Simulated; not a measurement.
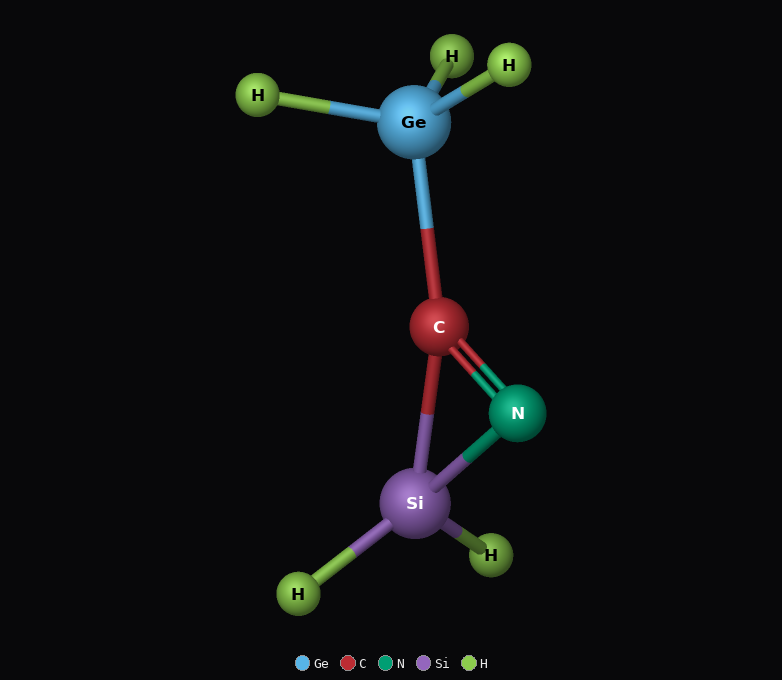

Rendered structure (ball-and-stick style). Multiple sticks mark multiple bonds (one Kekulé form).

The geometry was computed by an optimisation with PBE0-D4/def2-TZVP.

Question: What is the molecular formula?

Answer: CH5GeNSi, 9 atoms: 1 carbon, 5 hydrogen, 1 germanium, 1 nitrogen and 1 silicon.

Question: Name some functional groups or characteristic bonds that it holds.

Answer: Among them: imine, Si–H bond, Si–N bond.

Question: Which point group does it belong to?

Answer: Cs.

Question: Count the bonded pairs by element.

Answer: 3 Ge–H, 2 Si–H, 1 C–Ge, 1 C–N, 1 N–Si, 1 C–Si.

The parts below concern this one geometry. Atoms keep their numbers from picture to picture.

**Shape**

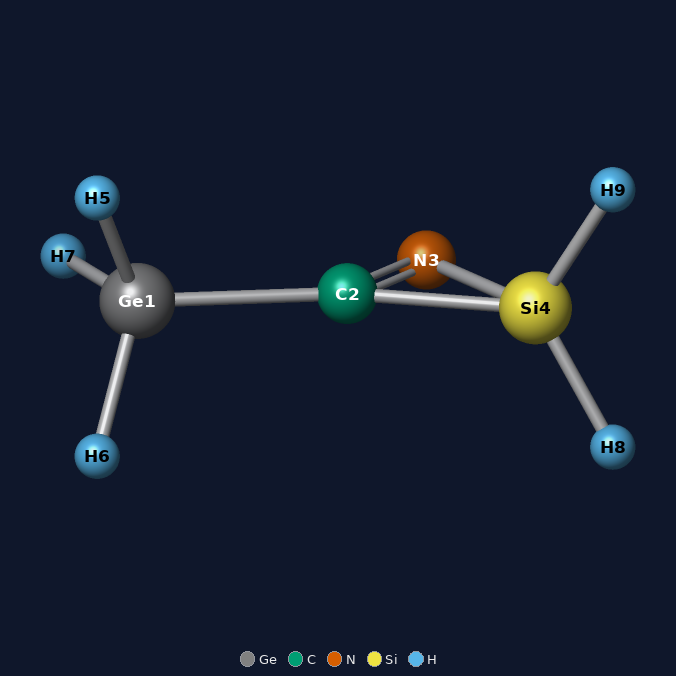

Give the bond lengths.

```tsv
bond	length (Å)
Ge1–C2	1.956
Ge1–H5	1.535
Ge1–H6	1.535
Ge1–H7	1.534
C2–N3	1.275
C2–Si4	1.798
N3–Si4	1.797
Si4–H8	1.475
Si4–H9	1.475
```

**Vibrations**

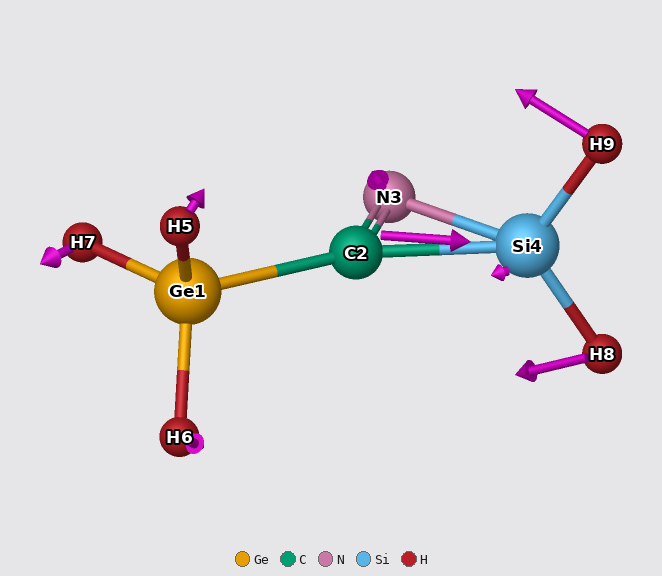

The arrows show one normal mode. Harmonic vibrations computed with RKS PBE0-D4/def2-TZVP at a stationary point of the same level.

Question: At what wavenumber does it lie?

Answer: 992 cm⁻¹; it is mode 15 of 21 counted from the lowest.

**Levels of theory compared**

Program: an electronic-structure code.

At this fixed geometry, give HOMO–LUMO gap (eV), HOMO energy (eV), dipole (D) at these levels: B3LYP-D4/def2-TZVPP; PBE-D4/def2-TZVPP; r2SCAN-D4/def2-TZVPP; ωB97M-V/def2-TZVPP.

| level | HOMO–LUMO gap (eV) | HOMO energy (eV) | dipole (D) |
| --- | --- | --- | --- |
| B3LYP-D4/def2-TZVPP | 4.88 | −6.16 | 1.74 |
| PBE-D4/def2-TZVPP | 3.10 | −5.31 | 1.60 |
| r2SCAN-D4/def2-TZVPP | 3.46 | −5.48 | 1.65 |
| ωB97M-V/def2-TZVPP | 9.63 | −8.43 | 1.80 |

**Charges**

The questions are on Mulliken charges. Method: RKS r2SCAN-D4/def2-TZVPP.

Question: Which atom carries the highest charge (most positive or least negative)?

Answer: Si4 (0.35 e).

Question: And the lowest?

Answer: N3 (−0.28 e).

List the Mulliken charges.

| atom | value (e) |
| --- | --- |
| Ge1 | 0.15 |
| C2 | −0.09 |
| N3 | −0.28 |
| Si4 | 0.35 |
| H5 | 0.00 |
| H6 | 0.00 |
| H7 | 0.00 |
| H8 | −0.06 |
| H9 | −0.06 |

Mulliken values depend strongly on the basis set and can even reverse the polarity of a bond.

Wall time of the runs with 9 atoms in the input: PBE-D4/def2-TZVPP single point, 3.2 s; r2SCAN-D4/def2-TZVPP single point, 4.7 s; B3LYP-D4/def2-TZVPP single point, 6.5 s; wB97M-V/def2-TZVPP single point, 12 s; PBE0-D4/def2-TZVP relaxation, 44 s; PBE0-D4/def2-TZVP vibrational analysis, 2.6 min. They ran on 4 threads (processor not recorded). Launch command: `dft run in.yaml --threads 4 --pin off --events-out ev --progress --plain --max-ram 10444MiB`. This isn't a like-for-like benchmark. The program was a development build.
